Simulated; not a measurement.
C$_{2}$H$_{5}$OSi (charge +1): geometry relaxation (part 2 of 2)

The same run, continued: C$_{2}$H$_{5}$OSi, charge +1; RKS PBE-D4/def2-SVP.

Geometry of the input (Å):
```
C  0.5923  1.7709  -0.5348
O  -0.1445  0.8336  -0.1531
C  0.2476  -0.4655  0.0465
Si -0.9358  -1.6164  0.5804
H  1.6475  1.5984  -0.7420
H  -0.8135  -1.9228  1.9615
H  1.2961  -0.6650  -0.1534
H  -2.3251  -1.1934  0.8098
H  -0.4905  -3.0004  0.7862
```

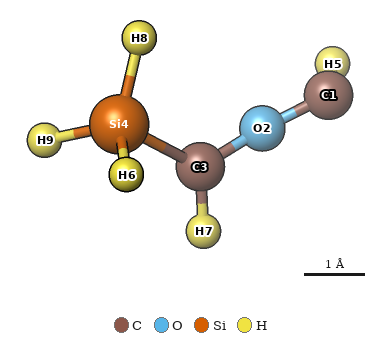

The geometry at step 13 of the log (ball-and-stick view, seen at a tilt; atoms are numbered from 1 in the order of the input).

**Trajectory as extended XYZ, continued**
```
9
Properties=species:S:1:pos:R:3:forces:R:3 step=5 energy=-12051.94353
C     0.7154    1.7789   -0.2978   -0.1342  -0.0746  -0.1100
O    -0.0879    0.7635   -0.1453    1.2023  -0.0945  -0.3355
C     0.2587   -0.5072    0.1115   -0.2577   0.1631   0.4442
Si   -1.0122   -1.7254    0.8407   -0.0071  -0.4546  -0.0265
H     1.4468    1.6186   -1.1623   -0.4919   0.2503   0.0991
H    -0.6388   -1.6513    2.3163   -0.0981  -0.0039  -0.2391
H     1.3669   -0.6477    0.1620   -0.2427  -0.1098  -0.0200
H    -2.3912   -1.2204    0.5178    0.2037  -0.0823   0.0306
H    -0.5836   -3.0695    0.2582   -0.1743   0.4063   0.1573
9
Properties=species:S:1:pos:R:3:forces:R:3 step=6 energy=-12052.11362
C     0.7597    1.7773   -0.2966   -0.0173   0.0676  -0.6509
O    -0.0087    0.7506   -0.1166    1.4937  -0.3841  -0.1643
C     0.2889   -0.5122    0.1909   -0.4891   0.1711   0.1527
Si   -1.0253   -1.7423    0.8369    0.0719  -0.0674   0.0112
H     1.3388    1.7038   -1.3010   -0.7119   0.2425   0.5915
H    -0.6676   -1.6741    2.3027   -0.1026  -0.0661  -0.0345
H     1.3899   -0.6847    0.2558   -0.2432  -0.0484   0.0643
H    -2.3836   -1.2232    0.4970    0.0449  -0.0030  -0.0066
H    -0.6181   -3.0558    0.2320   -0.0463   0.0877   0.0366
9
Properties=species:S:1:pos:R:3:forces:R:3 step=7 energy=-12052.31745
C     0.8009    1.7767   -0.3040   -0.1071   0.1395  -1.1650
O     0.0984    0.7172   -0.1194    1.4771  -0.1470  -0.2065
C     0.3152   -0.5315    0.2316   -0.4677   0.0271   0.3015
Si   -1.0341   -1.7478    0.8431    0.0179   0.0974  -0.0565
H     1.2172    1.8156   -1.4052   -0.7081   0.1208   1.1013
H    -0.7035   -1.7034    2.3076   -0.0677  -0.0728   0.0623
H     1.4019   -0.7326    0.3556   -0.1238  -0.1118  -0.0035
H    -2.3762   -1.2149    0.4823   -0.0350   0.0435  -0.0174
H    -0.6457   -3.0400    0.2095    0.0143  -0.0969  -0.0162
9
Properties=species:S:1:pos:R:3:forces:R:3 step=8 energy=-12052.56474
C     0.8102    1.7892   -0.3426   -0.1271   0.4638  -1.3303
O     0.2401    0.6858   -0.1297    1.0838  -0.6327   0.0522
C     0.3582   -0.5435    0.3067   -0.3881   0.1726  -0.0578
Si   -1.0459   -1.7430    0.8402    0.0460   0.2235   0.1041
H     1.0768    1.9201   -1.4819   -0.4632  -0.0455   1.2473
H    -0.7446   -1.7427    2.3094   -0.0983  -0.0959   0.0856
H     1.4290   -0.8062    0.4446   -0.0756  -0.0581   0.0097
H    -2.3756   -1.1929    0.4664   -0.0392   0.0944  -0.0404
H    -0.6740   -3.0275    0.1881    0.0616  -0.1222  -0.0704
9
Properties=species:S:1:pos:R:3:forces:R:3 step=9 energy=-12052.74268
C     0.7544    1.8125   -0.3938   -0.6102  -1.3938  -0.3579
O     0.4085    0.5889   -0.1676    0.8708   2.7840  -1.0277
C     0.4195   -0.5736    0.3428    0.1459  -0.8518   0.4401
Si   -1.0513   -1.7168    0.8565    0.0081   0.0140   0.0493
H     0.9332    2.0348   -1.5183   -0.3046  -0.4351   0.9280
H    -0.8098   -1.7926    2.3384   -0.0560  -0.0193  -0.0450
H     1.4693   -0.8926    0.5360   -0.1024  -0.1833   0.0333
H    -2.3592   -1.1302    0.4479    0.0408   0.1094  -0.0235
H    -0.6905   -2.9908    0.1593    0.0076  -0.0241   0.0034
9
Properties=species:S:1:pos:R:3:forces:R:3 step=10 energy=-12052.80673
C     0.6572    1.8017   -0.3316   -0.1323  -0.9571  -0.9684
O     0.4855    0.5475   -0.2000    0.0940   1.0725   0.6476
C     0.4699   -0.6053    0.3478    0.2838  -0.2937   0.0206
Si   -1.0318   -1.6737    0.8415   -0.1645  -0.1691  -0.0275
H     0.7805    1.9248   -1.4506   -0.0642   0.6210   0.1846
H    -0.8349   -1.7520    2.3261   -0.0395   0.0035   0.0276
H     1.5088   -0.9411    0.5266    0.1214  -0.2421   0.1204
H    -2.2786   -1.0031    0.3792   -0.0206   0.0429  -0.0049
H    -0.6827   -2.9593    0.1621   -0.0781  -0.0779   0.0000
9
Properties=species:S:1:pos:R:3:forces:R:3 step=11 energy=-12052.92067
C     0.6200    1.7558   -0.4037   -0.2874  -0.0551   0.2287
O     0.5788    0.5613   -0.0789    0.1186   0.2429  -0.3785
C     0.5732   -0.6234    0.4189   -0.1639  -0.0585  -0.0115
Si   -1.0202   -1.6568    0.7931    0.0957  -0.0281   0.4509
H     0.5915    1.9181   -1.5109    0.1337   0.0149  -0.0552
H    -0.9019   -1.7798    2.2865   -0.0560  -0.0446  -0.0308
H     1.6061   -0.9763    0.6004    0.0740  -0.1545   0.0243
H    -2.2370   -0.8942    0.3751    0.1384   0.0122  -0.1438
H    -0.7366   -2.9653    0.1207   -0.0531   0.0709  -0.0840
9
Properties=species:S:1:pos:R:3:forces:R:3 step=12 energy=-12052.78520 accepted=F
C     0.4258    1.7595   -0.4221    0.9876  -2.1874   0.6307
O     0.6571    0.5214   -0.1001   -0.7310   1.9475  -0.8454
C     0.6312   -0.6507    0.4628    0.0228   0.3398  -0.4207
Si   -0.9967   -1.6453    0.8545   -0.1383   0.1155  -0.1903
H     0.5701    1.9703   -1.5370   -0.3367  -0.4519   0.5045
H    -0.9790   -1.8356    2.3550    0.0345   0.0847  -0.2467
H     1.6576   -1.0630    0.5907   -0.0464   0.2340   0.2909
H    -2.1169   -0.7914    0.3015    0.2325  -0.1659   0.1835
H    -0.7751   -2.9258    0.0958   -0.0251   0.0836   0.0935
9
Properties=species:S:1:pos:R:3:forces:R:3 step=13 energy=-12052.93173
C     0.5398    1.7600   -0.3948    0.0621  -0.5794  -0.3652
O     0.5757    0.5312   -0.1537   -0.0418   0.2494   0.0818
C     0.5716   -0.6541    0.3651    0.2540   0.2649   0.3206
Si   -1.0040   -1.6696    0.8457   -0.1059   0.0384  -0.2887
H     0.6317    1.9755   -1.5061   -0.0786  -0.0277   0.3762
H    -0.9011   -1.8095    2.3382    0.0300   0.0417  -0.0804
H     1.6001   -0.9764    0.6554   -0.1207   0.0558  -0.1915
H    -2.1595   -0.8600    0.3413    0.0391  -0.0534   0.0785
H    -0.7803   -2.9576    0.1102   -0.0381   0.0103   0.0686
9
Properties=species:S:1:pos:R:3:forces:R:3 step=14 energy=-12052.95578
C     0.5125    1.7347   -0.4078    0.1041   0.1157  -0.0060
O     0.5709    0.5356   -0.1120    0.0642  -0.1008  -0.0115
C     0.5978   -0.6361    0.4262   -0.0671  -0.1232  -0.0483
Si   -1.0009   -1.6619    0.8293    0.0685   0.0820  -0.0079
H     0.6038    1.9356   -1.5081   -0.1281  -0.0209   0.0170
H    -0.9187   -1.8193    2.3185   -0.0261   0.0211  -0.0194
H     1.6396   -0.9715    0.6172   -0.0423   0.0515   0.0787
H    -2.1347   -0.8225    0.3319    0.0240  -0.0282   0.0262
H    -0.7963   -2.9552    0.1060    0.0028   0.0029  -0.0288
9
Properties=species:S:1:pos:R:3:forces:R:3 step=15 energy=-12052.91911 accepted=F
C     0.6028    1.7272   -0.4045   -0.5631   0.0504  -0.2567
O     0.6088    0.5233   -0.1140    0.0765  -0.0464   0.0265
C     0.6130   -0.6477    0.4276    0.0725   0.0484   0.1416
Si   -0.9967   -1.6514    0.8161    0.0005   0.1249   0.1586
H     0.4554    1.9135   -1.5095    0.3835   0.0068   0.1986
H    -0.9320   -1.8150    2.3053   -0.0352  -0.0133  -0.0258
H     1.6452   -0.9708    0.6748    0.0225  -0.1566  -0.2006
H    -2.1206   -0.7991    0.3223    0.0129  -0.0157  -0.0030
H    -0.8018   -2.9406    0.0830    0.0299   0.0016  -0.0391
9
Properties=species:S:1:pos:R:3:forces:R:3 step=16 energy=-12052.96051
C     0.5331    1.7322   -0.4052   -0.0615  -0.1845  -0.0301
O     0.6073    0.5271   -0.1131   -0.0565   0.1439  -0.0870
C     0.6116   -0.6469    0.4239    0.0600   0.0294   0.0557
Si   -0.9964   -1.6532    0.8277   -0.0137   0.0735  -0.0151
H     0.5313    1.9334   -1.5130    0.0512  -0.0577   0.1323
H    -0.9353   -1.8142    2.3184   -0.0024   0.0114  -0.0446
H     1.6457   -0.9869    0.6460   -0.0333  -0.0076  -0.0439
H    -2.1267   -0.8099    0.3249    0.0492  -0.0273   0.0275
H    -0.7963   -2.9422    0.0916    0.0071   0.0188   0.0051
9
Properties=species:S:1:pos:R:3:forces:R:3 step=17 energy=-12052.96284
C     0.5242    1.7264   -0.4047   -0.0342   0.0135  -0.0246
O     0.5961    0.5258   -0.1108    0.0145  -0.0129  -0.0259
C     0.6125   -0.6460    0.4282   -0.0030  -0.0276   0.0277
Si   -0.9954   -1.6532    0.8272    0.0175   0.0662   0.0000
H     0.5395    1.9247   -1.5098    0.0079  -0.0209   0.0471
H    -0.9385   -1.8114    2.3171   -0.0001  -0.0056  -0.0244
H     1.6496   -0.9832    0.6381   -0.0246   0.0039  -0.0095
H    -2.1215   -0.8050    0.3284    0.0260  -0.0164   0.0060
H    -0.7925   -2.9385    0.0873   -0.0039  -0.0001   0.0037
9
Properties=species:S:1:pos:R:3:forces:R:3 step=18 energy=-12052.96333
C     0.5152    1.7233   -0.4044   -0.0125   0.0411  -0.0139
O     0.5979    0.5241   -0.1099    0.0103  -0.0307  -0.0179
C     0.6163   -0.6472    0.4295   -0.0033  -0.0352   0.0264
Si   -0.9930   -1.6505    0.8260    0.0119   0.0354  -0.0046
H     0.5355    1.9207   -1.5087   -0.0038  -0.0102   0.0200
H    -0.9396   -1.8126    2.3148    0.0025  -0.0005  -0.0084
H     1.6534   -0.9828    0.6404   -0.0179   0.0056  -0.0015
H    -2.1145   -0.7984    0.3263    0.0124  -0.0049   0.0020
H    -0.7972   -2.9372    0.0870    0.0003  -0.0006  -0.0022
9
Properties=species:S:1:pos:R:3:forces:R:3 step=19 energy=-12052.96362
C     0.5054    1.7184   -0.4040   -0.0008   0.0341   0.0085
O     0.6019    0.5205   -0.1080   -0.0002  -0.0182  -0.0200
C     0.6214   -0.6501    0.4328    0.0070  -0.0205   0.0196
Si   -0.9906   -1.6468    0.8244    0.0089   0.0050  -0.0076
H     0.5233    1.9139   -1.5077   -0.0025  -0.0026  -0.0059
H    -0.9405   -1.8124    2.3121   -0.0011  -0.0013   0.0060
H     1.6578   -0.9846    0.6462   -0.0049   0.0028   0.0015
H    -2.1036   -0.7865    0.3224   -0.0052   0.0025   0.0002
H    -0.8009   -2.9329    0.0829   -0.0013  -0.0017  -0.0022
9
Properties=species:S:1:pos:R:3:forces:R:3 step=20 energy=-12052.96333 accepted=F
C     0.5055    1.7166   -0.4069   -0.0021   0.0008  -0.0231
O     0.6022    0.5166   -0.1143    0.0028   0.0182   0.0462
C     0.6229   -0.6467    0.4435   -0.0085  -0.0256  -0.0654
Si   -0.9901   -1.6459    0.8245    0.0052   0.0074   0.0223
H     0.5210    1.9121   -1.5112    0.0000  -0.0034   0.0045
H    -0.9412   -1.8206    2.3114   -0.0038  -0.0040   0.0004
H     1.6602   -0.9813    0.6512   -0.0008   0.0022   0.0199
H    -2.1033   -0.7828    0.3272    0.0021   0.0034  -0.0006
H    -0.8030   -2.9285    0.0758    0.0051   0.0011  -0.0042
9
Properties=species:S:1:pos:R:3:forces:R:3 step=21 energy=-12052.96370
C     0.5043    1.7173   -0.4054   -0.0030   0.0091  -0.0028
O     0.6021    0.5184   -0.1112    0.0044  -0.0021   0.0054
C     0.6228   -0.6499    0.4354   -0.0026  -0.0060   0.0013
Si   -0.9898   -1.6460    0.8244    0.0009  -0.0022  -0.0001
H     0.5217    1.9127   -1.5093    0.0003  -0.0003  -0.0038
H    -0.9412   -1.8168    2.3117    0.0021  -0.0005   0.0026
H     1.6592   -0.9823    0.6510   -0.0001   0.0000   0.0008
H    -2.1025   -0.7834    0.3254   -0.0014   0.0025  -0.0012
H    -0.8024   -2.9305    0.0791   -0.0006  -0.0005  -0.0022
```

**Results in brief**

- outcome: converged
- total energy: −12052.9637 eV
- mean-field energy: −12052.8368 eV
- dispersion energy: −0.1270 eV
- SCF solution under orbital rotations: stable
- largest force (length of the vector) at the end: 0.010 eV/Å
- hardware: 2 threads of Intel Xeon, 180 GiB of memory available, shared host
- wall time: 35 s (CPU time 52 s)
- peak memory: 0.16 GiB
